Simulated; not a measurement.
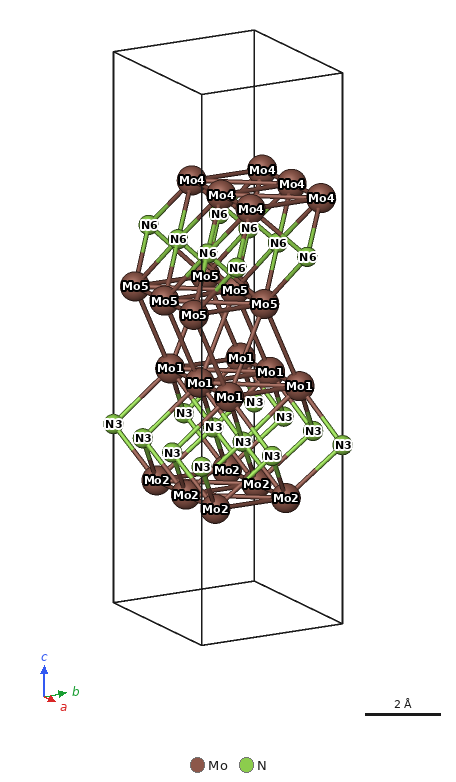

**Figure 1.** The input geometry (ball-and-stick view of the 3 × 2 repeat of the cell, with the vacuum cut short, seen slightly off an axis; atoms are numbered from 1 in the order of the input). An atom can appear more than once, as a periodic image.

## Geometry relaxation of Mo$_{2}$N (part 1 of 2)

The run: geometry relaxation of Mo$_{2}$N (slab, 6 atoms in the cell). Method and program: DFT PBE+D3(BJ), scalar-relativistic, plane waves, PAW, PAW set soft_1, no spin polarisation.

The input holds or restrains some coordinates. Forces given for the steps count only the free coordinates. Figures and captions count atoms from 1; the log counts them from 0 in places.

### Input
```yaml
crystal:
  lattice:
    - [2.7716717729, 0.0, 0.0]
    - [-1.3858358865, 2.4003381663, 0.0]
    - [0.0, 0.0, 23.141747584]
  atoms:
    - { symbol: Mo, position: [0.3333333333, 0.6666666667, 0.3165676778] }
    - { symbol: Mo, position: [0.6666666667, 0.3333333333, 0.1944537673] }
    - { symbol: "N", position: [0.0, 0.0, 0.2539397905] }
    - { symbol: Mo, position: [0.6666666667, 0.8333333333, 0.5419068283] }
    - { symbol: Mo, position: [0.3333333333, 1.1666666667, 0.4197913721] }
    - { symbol: "N", position: [1.0, 1.5, 0.4824205914] }
basis:
  ecutwfc: 420
kpoints:
  mp_grid: { grid: [12, 12, 1] }
hamiltonian:
  xc: pbe
  pseudopotentials: { kind: paw, paw: { folder: soft_1 } }
  dispersion: d3bj
scf:
  occupations: { method: gaussian, width: 0.1 }
output:
  forces: true
  eigenvalues: true
relax:
  adjacent_minimum: "off"
  f_tol: 0.003
  max_steps: 20
  constraints: [{ site: 1 }, { sites: [0, 2, 3, 4, 5], fix: xy }]
efield:
  axis: 3
  dipole_correction: true
  ramp_width: 0.04
```

Run on 2 threads of Arm Neoverse N1, 98 GiB of memory available, shared host.

Command:
```bash
dft run input.yaml --threads 2 --pin off --max-ram 6144MiB --backend cpu --events-out ev --progress --plain --runs-dir out
```

### Log
```
Engine: dft, aarch64-unknown-linux-gnu
Pseudopotentials: kind: paw
Pseudopotential: Mo, paw, valence charge 14, recommended cutoff 420 eV (normal), [file]
Pseudopotential: N, paw, valence charge 5, recommended cutoff 420 eV (normal), [file]
Functional definition: PBE
  parameter kappa = 0.804
  parameter beta = 0.06672455060314922
  exchange = pbe_x(kappa = kappa, mu = beta*pi^2/3)
  correlation = pbe_c(beta = beta)
Crystal: 6 atoms, lattice volume = 153.961 Å³
Basis set: ecut = 420 eV, 3017 PW (Γ), exchange–correlation on 40×40×320 points (8 copies of the dense FFT grid, shifted against one another)
Bands: 40, of which v1, the nominal top of the filled ones, is band 33 counted from 1 (32 counted from 0)
Symmetry: 2 space group operations
k-points: 43 of 144 (time reversal used)
Non-local potential: Mo, projectors of the file, l = 0: 3, l = 1: 2, l = 2: 2, l = 3: 1
Non-local potential: N, projectors of the file, l = 0: 2, l = 1: 2, l = 2: 1
PAW form: soft (Blöchl's): semilocal exchange-correlation on the pseudo side does not see the compensation charge
PAW one-centre angular grid: Mo, 590 points (default); XC on 64 Gauss nodes
PAW one-centre angular grid: N, 110 points (default); XC on 64 Gauss nodes
Initial density: superposition of atomic densities (neutral atoms: chi_scale 0, normalization atom)
Initial wavefunctions: pseudopotential atomic-orbital guess
Functional: x = pbe(κ = 0.804, μ = 0.2195149727645171), c = pbe(β = 0.06672455060314922)
SCF iter   1: F=—  HF=-20600.079884 eV  |F-HF|=—  |Δ(HF+E_count)|=         —  Δρ=1.21e-1  dr2=3.39e1  ethr=3.10e-3  p=-0.000 e·Å  D=-7.05e-7 V/Å  ΔV_dip=0.00 eV  dr2_dipole=5.90e-8  V_vac-E_F(+/−)=6.04/6.04 eV  ⟨swp⟩=8.0  Hψ=8631  notcnv=0
efield: sawtooth ramp at fractional position 0.8482 (placed from the atoms, in the widest stretch of the axis that holds none; the zero of the levels goes with the place), width 0.0400; the density the first Hamiltonian is built on has a dipole p = -0.000 e·Å; the dipole correction subtracts the counter field D = -7.05e-7 V/Å, which shifts the + side's vacuum level by +0.00 eV against the − side's; the planar-averaged density in the ramp window peaks in size at 1.6e-6 e/Å³
preconditioner: auto → LDOS  [metal: Δε(μ)=0.025 eV  Ē_g=8.085 eV  σ=0.100 eV  W_gap=0.14  n_scr=16 (ndim 8)  ℏωp=17.4 eV  f_vac=0.479  D(μ)=4.00/eV (n_scr^D=14)  β→1.0]
SCF iter   2: F=—  HF=-20595.030977 eV  |F-HF|=—  |Δ(HF+E_count)|=    5.05e0  Δρ=8.05e-2  dr2=9.05e0  ethr=3.10e-3  p=-0.000 e·Å  D=-5.49e-4 V/Å  ΔV_dip=0.01 eV  dr2_dipole=9.76e-4  V_vac-E_F(+/−)=5.56/5.54 eV  ⟨swp⟩=4.4  Hψ=4883  notcnv=0  defer=68
SCF iter   3: F=—  HF=-20593.057337 eV  |F-HF|=—  |Δ(HF+E_count)|=    1.97e0  Δρ=1.46e-2  dr2=4.41e-1  ethr=3.10e-3  p=0.000 e·Å  D=1.86e-4 V/Å  ΔV_dip=-0.00 eV  dr2_dipole=4.43e-5  V_vac-E_F(+/−)=5.27/5.27 eV  ⟨swp⟩=3.2  Hψ=4429  notcnv=0  defer=64
SCF iter   4: F=—  HF=-20592.952284 eV  |F-HF|=—  |Δ(HF+E_count)|=   1.05e-1  Δρ=3.09e-3  dr2=3.14e-2  ethr=6.68e-4  p=-0.000 e·Å  D=-2.03e-5 V/Å  ΔV_dip=0.00 eV  dr2_dipole=2.35e-6  V_vac-E_F(+/−)=5.18/5.18 eV  ⟨swp⟩=2.8  Hψ=3615  notcnv=0  defer=64
SCF iter   5: F=—  HF=-20592.949537 eV  |F-HF|=—  |Δ(HF+E_count)|=   2.75e-3  Δρ=1.04e-3  dr2=2.74e-3  ethr=4.76e-5  p=0.000 e·Å  D=3.67e-5 V/Å  ΔV_dip=-0.00 eV  dr2_dipole=6.25e-7  V_vac-E_F(+/−)=5.12/5.12 eV  ⟨swp⟩=2.8  Hψ=3186  notcnv=0  defer=64
SCF iter   6: F=—  HF=-20592.949823 eV  |F-HF|=—  |Δ(HF+E_count)|=   2.86e-4  Δρ=3.26e-4  dr2=2.76e-4  ethr=4.15e-6  p=0.000 e·Å  D=3.29e-5 V/Å  ΔV_dip=-0.00 eV  dr2_dipole=4.87e-7  V_vac-E_F(+/−)=5.09/5.09 eV  ⟨swp⟩=2.8  Hψ=2710  notcnv=0  defer=64
SCF iter   7: F=—  HF=-20592.949945 eV  |F-HF|=—  |Δ(HF+E_count)|=   1.22e-4  Δρ=8.47e-5  dr2=4.38e-5  ethr=4.17e-7  p=0.000 e·Å  D=9.44e-6 V/Å  ΔV_dip=-0.00 eV  dr2_dipole=1.50e-9  V_vac-E_F(+/−)=5.06/5.06 eV  ⟨swp⟩=2.3  Hψ=2392  notcnv=0  defer=64
SCF iter   8: F=—  HF=-20592.949957 eV  |F-HF|=—  |Δ(HF+E_count)|=   1.14e-5  Δρ=2.85e-5  dr2=2.40e-6  ethr=6.64e-8  p=0.000 e·Å  D=7.17e-6 V/Å  ΔV_dip=-0.00 eV  dr2_dipole=1.45e-9  V_vac-E_F(+/−)=5.05/5.05 eV  ⟨swp⟩=2.7  Hψ=2671  notcnv=0  defer=64
SCF iter   9: F=—  HF=-20592.949957 eV  |F-HF|=—  |Δ(HF+E_count)|=   4.00e-7  Δρ=1.19e-5  dr2=6.52e-7  ethr=3.64e-9  p=0.000 e·Å  D=2.26e-7 V/Å  ΔV_dip=-0.00 eV  dr2_dipole=2.98e-9  V_vac-E_F(+/−)=5.04/5.04 eV  ⟨swp⟩=3.1  Hψ=3625  notcnv=0  defer=64
iter 10 did not close the SCF: its close was put off until two iterations running show no level that it waits for move by more than its bar (scf_convergence_deferred on its scf_iter line)
SCF iter  10: F=-20592.949957 eV  HF=-20592.949957 eV  |F-HF|=6.89e-8  |Δ(HF+E_count)|=   1.07e-7  Δρ=5.82e-6  dr2=1.19e-7  ethr=3.41e-10  p=0.000 e·Å  D=1.31e-6 V/Å  ΔV_dip=-0.00 eV  dr2_dipole=2.97e-10  V_vac-E_F(+/−)=5.04/5.04 eV  ⟨swp⟩=14.1  Hψ=9606  notcnv=0
iter 11 did not close the SCF: its close was put off until two iterations running show no level that it waits for move by more than its bar (scf_convergence_deferred on its scf_iter line)
SCF iter  11: F=-20592.949957 eV  HF=-20592.949957 eV  |F-HF|=7.37e-9  |Δ(HF+E_count)|=   1.84e-9  Δρ=1.59e-6  dr2=1.71e-8  ethr=1.80e-10  p=0.000 e·Å  D=4.51e-8 V/Å  ΔV_dip=-0.00 eV  dr2_dipole=5.62e-13  V_vac-E_F(+/−)=5.04/5.04 eV  ⟨swp⟩=2.9  Hψ=6499  notcnv=0
SCF iter  12: F=-20592.949957 eV  HF=-20592.949957 eV  |F-HF|=6.44e-10  |Δ(HF+E_count)|=   6.31e-9  Δρ=4.63e-7  dr2=4.75e-10  ethr=2.59e-11  p=-0.000 e·Å  D=-1.19e-7 V/Å  ΔV_dip=0.00 eV  dr2_dipole=6.80e-12  V_vac-E_F(+/−)=5.04/5.04 eV  ⟨swp⟩=2.0  Hψ=4991  notcnv=0
SCF 1 converged in 12 iterations: F = -20592.949957 eV  dr2 = 4.75e-10
  greatest PAW one-centre occupation: 0.999 electrons in one spin orbital (limit 2), on the Mo atom at site 0 (counted from 0), in its partial waves of l = 0
relax step   1: F+E_penalty+E_count = -20592.94995738 eV  Δ(F+E_penalty+E_count) = +0.000e0 eV  max|allowed force component| = 1.691e-1 eV/Å  Δτ_max = 0.0000 Å  (12 SCF iters, dr2 threshold 2.25e-7 eV, accepted)
Initial density: handed on by an earlier stage of this run
Initial wavefunctions: those handed on with the density
iter 1 solved again at ethr=4.88e-4 eV; its pass at ethr=3.10e-3 eV (dr2=3.22e-1 eV) is discarded
SCF iter   1: F=—  HF=-20592.961612 eV  |F-HF|=—  |Δ(HF+E_count)|=         —  Δρ=7.01e-3  dr2=2.78e-1  ethr=4.88e-4  p=0.000 e·Å  D=5.86e-7 V/Å  ΔV_dip=-0.00 eV  dr2_dipole=7.22e-2  V_vac-E_F(+/−)=5.05/5.05 eV  ⟨swp⟩=1.9  Hψ=5822  notcnv=0  defer=59
efield: sawtooth ramp at fractional position 0.8482 (handed on by an earlier solve), width 0.0400; the density the first Hamiltonian is built on has a dipole p = 0.000 e·Å; the dipole correction subtracts the counter field D = 5.86e-7 V/Å, which shifts the + side's vacuum level by -0.00 eV against the − side's; the planar-averaged density in the ramp window peaks in size at 1.4e-6 e/Å³
preconditioner: auto → LDOS  [metal: Δε(μ)=0.022 eV  Ē_g=6.794 eV  σ=0.100 eV  W_gap=0.12  n_scr=16 (ndim 8)  ℏωp=17.4 eV  f_vac=0.489  D(μ)=5.83/eV (n_scr^D=24)  β→1.0]
SCF iter   2: F=—  HF=-20592.954486 eV  |F-HF|=—  |Δ(HF+E_count)|=   7.13e-3  Δρ=1.90e-3  dr2=2.70e-2  ethr=4.22e-4  p=-0.000 e·Å  D=-1.80e-4 V/Å  ΔV_dip=0.00 eV  dr2_dipole=5.95e-3  V_vac-E_F(+/−)=5.05/5.05 eV  ⟨swp⟩=2.1  Hψ=2214  notcnv=0  defer=59
SCF iter   3: F=—  HF=-20592.952977 eV  |F-HF|=—  |Δ(HF+E_count)|=   1.51e-3  Δρ=1.47e-3  dr2=5.29e-3  ethr=4.10e-5  p=0.001 e·Å  D=9.90e-4 V/Å  ΔV_dip=-0.02 eV  dr2_dipole=2.63e-4  V_vac-E_F(+/−)=5.02/5.05 eV  ⟨swp⟩=2.8  Hψ=3205  notcnv=0  defer=59
SCF iter   4: F=—  HF=-20592.951444 eV  |F-HF|=—  |Δ(HF+E_count)|=   1.53e-3  Δρ=2.14e-4  dr2=2.39e-4  ethr=8.01e-6  p=0.000 e·Å  D=3.24e-4 V/Å  ΔV_dip=-0.01 eV  dr2_dipole=2.65e-7  V_vac-E_F(+/−)=5.04/5.05 eV  ⟨swp⟩=2.7  Hψ=3181  notcnv=0  defer=59
SCF iter   5: F=—  HF=-20592.951430 eV  |F-HF|=—  |Δ(HF+E_count)|=   1.46e-5  Δρ=8.37e-5  dr2=3.81e-5  ethr=3.61e-7  p=0.000 e·Å  D=2.60e-4 V/Å  ΔV_dip=-0.01 eV  dr2_dipole=6.18e-6  V_vac-E_F(+/−)=5.04/5.04 eV  ⟨swp⟩=3.0  Hψ=3113  notcnv=0  defer=63
SCF iter   6: F=—  HF=-20592.951432 eV  |F-HF|=—  |Δ(HF+E_count)|=   2.43e-6  Δρ=2.53e-5  dr2=6.34e-6  ethr=5.77e-8  p=0.000 e·Å  D=1.72e-4 V/Å  ΔV_dip=-0.00 eV  dr2_dipole=3.41e-6  V_vac-E_F(+/−)=5.04/5.04 eV  ⟨swp⟩=2.3  Hψ=2291  notcnv=0  defer=63
SCF iter   7: F=-20592.951433 eV  HF=-20592.951433 eV  |F-HF|=3.85e-7  |Δ(HF+E_count)|=   6.32e-7  Δρ=9.23e-6  dr2=3.68e-7  ethr=2.71e-9  p=0.000 e·Å  D=9.12e-5 V/Å  ΔV_dip=-0.00 eV  dr2_dipole=1.95e-7  V_vac-E_F(+/−)=5.04/5.04 eV  ⟨swp⟩=12.4  Hψ=8446  notcnv=0
SCF 2 converged in 7 iterations: F = -20592.951433 eV  dr2 = 3.68e-7
  greatest PAW one-centre occupation: 0.999 electrons in one spin orbital (limit 2), on the Mo atom at site 4 (counted from 0), in its partial waves of l = 0
relax step   2: F+E_penalty+E_count = -20592.95143254 eV  Δ(F+E_penalty+E_count) = -1.475e-3 eV  max|allowed force component| = 2.008e-1 eV/Å  Δτ_max = 0.0691 Å  (7 SCF iters, dr2 threshold 1.79e-6 eV, accepted)
SCF iter   1: F=—  HF=-20592.954899 eV  |F-HF|=—  |Δ(HF+E_count)|=         —  Δρ=2.29e-3  dr2=2.98e-2  ethr=3.92e-4  p=0.000 e·Å  D=9.09e-5 V/Å  ΔV_dip=-0.00 eV  dr2_dipole=4.61e-3  V_vac-E_F(+/−)=5.03/5.04 eV  ⟨swp⟩=2.0  Hψ=2995  notcnv=0  defer=58
efield: sawtooth ramp at fractional position 0.8482 (handed on by an earlier solve), width 0.0400; the density the first Hamiltonian is built on has a dipole p = 0.000 e·Å; the dipole correction subtracts the counter field D = 9.09e-5 V/Å, which shifts the + side's vacuum level by -0.00 eV against the − side's; the planar-averaged density in the ramp window peaks in size at 7.6e-7 e/Å³
preconditioner: auto → LDOS  [metal: Δε(μ)=0.012 eV  Ē_g=6.790 eV  σ=0.100 eV  W_gap=0.06  n_scr=16 (ndim 8)  ℏωp=17.4 eV  f_vac=0.488  D(μ)=5.82/eV (n_scr^D=18)  β→1.0]
SCF iter   2: F=—  HF=-20592.954202 eV  |F-HF|=—  |Δ(HF+E_count)|=   6.98e-4  Δρ=5.38e-4  dr2=2.40e-3  ethr=4.51e-5  p=0.000 e·Å  D=7.71e-5 V/Å  ΔV_dip=-0.00 eV  dr2_dipole=4.87e-4  V_vac-E_F(+/−)=5.04/5.04 eV  ⟨swp⟩=1.9  Hψ=2255  notcnv=0  defer=59
SCF iter   3: F=—  HF=-20592.953995 eV  |F-HF|=—  |Δ(HF+E_count)|=   2.06e-4  Δρ=3.83e-4  dr2=3.22e-4  ethr=3.64e-6  p=-0.000 e·Å  D=-2.43e-4 V/Å  ΔV_dip=0.01 eV  dr2_dipole=2.12e-5  V_vac-E_F(+/−)=5.05/5.04 eV  ⟨swp⟩=2.4  Hψ=3203  notcnv=0  defer=59
SCF iter   4: F=—  HF=-20592.953904 eV  |F-HF|=—  |Δ(HF+E_count)|=   9.15e-5  Δρ=5.62e-5  dr2=1.68e-5  ethr=4.88e-7  p=-0.000 e·Å  D=-3.24e-5 V/Å  ΔV_dip=0.00 eV  dr2_dipole=2.87e-7  V_vac-E_F(+/−)=5.05/5.05 eV  ⟨swp⟩=2.4  Hψ=2973  notcnv=0  defer=59
SCF iter   5: F=-20592.953902 eV  HF=-20592.953903 eV  |F-HF|=1.53e-6  |Δ(HF+E_count)|=   5.17e-7  Δρ=1.96e-5  dr2=1.66e-6  ethr=3.82e-9  p=-0.000 e·Å  D=-4.00e-5 V/Å  ΔV_dip=0.00 eV  dr2_dipole=4.51e-7  V_vac-E_F(+/−)=5.05/5.05 eV  ⟨swp⟩=12.1  Hψ=9637  notcnv=0
SCF 3 converged in 5 iterations: F = -20592.953902 eV  dr2 = 1.66e-6
relax step   3: F+E_penalty+E_count = -20592.95390188 eV  Δ(F+E_penalty+E_count) = -2.469e-3 eV  max|allowed force component| = 4.858e-2 eV/Å  Δτ_max = 0.0216 Å  (5 SCF iters, dr2 threshold 2.52e-6 eV, accepted)
```
